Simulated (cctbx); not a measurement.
# Structure factors of PtSb: free atoms against the crystal

PtSb, hexagonal, space group P6₃/mmc (No. 194), a = 3.671 Å and c = 7.319 Å. Static structure factors of the conventional cell, from a PBE density from GPAW (a 450 eV cutoff and 7 × 7 × 3 k-points), are set against those of free spherical atoms at the same places. The cell and the atoms were relaxed with PBE first.

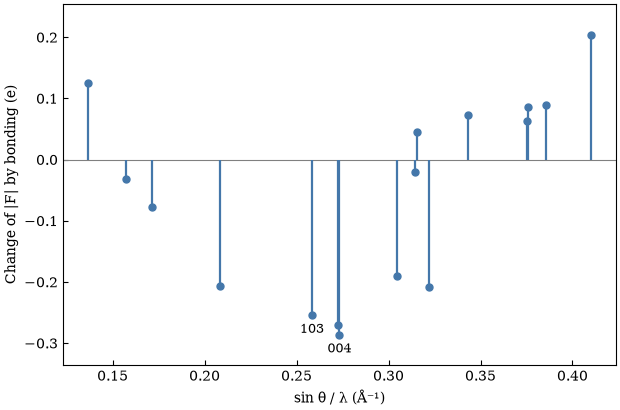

Among the reflections shown the largest change is on 004: |F| goes from 194.69 to 194.40 e, a change of −0.1 %.

| reflection | d (Å) | free atoms (e) | crystal (e) | change (e) |
| --- | --- | --- | --- | --- |
| 002 | 3.659 | 52.81 | 52.94 | 0.125 |
| 100 | 3.179 | 17.52 | 17.49 | −0.031 |
| 101 | 2.916 | 118.74 | 118.66 | −0.078 |
| 102 | 2.400 | 146.51 | 146.30 | −0.207 |
| 103 | 1.935 | 106.75 | 106.50 | −0.254 |
| 110 | 1.835 | 194.90 | 194.63 | −0.270 |
| 004 | 1.830 | 194.69 | 194.40 | −0.286 |
| 112 | 1.641 | 45.97 | 45.78 | −0.191 |

The structure is taken as given: this run doesn't tell whether it is the form that the compound takes at room conditions.

Values given without a source come from calculations.

Wall times in the study that this comes from, which may hold more runs than are used here (SbPt), on shared hosts:

| program | run | level | atoms | k-mesh | cutoff | hardware | wall time |
| --- | --- | --- | --- | --- | --- | --- | --- |
| GPAW | SCF and density | PBE | 4 | 7×7×3 | 450 eV | 4 MPI ranks of Arm Neoverse N1 | 21 s |
| cctbx | structure factors | – | – | – | – | 1 thread of Arm Neoverse N1 | 0.45 s |

Each time is that of one step. Some steps read the files of earlier runs, which need not all be listed here.
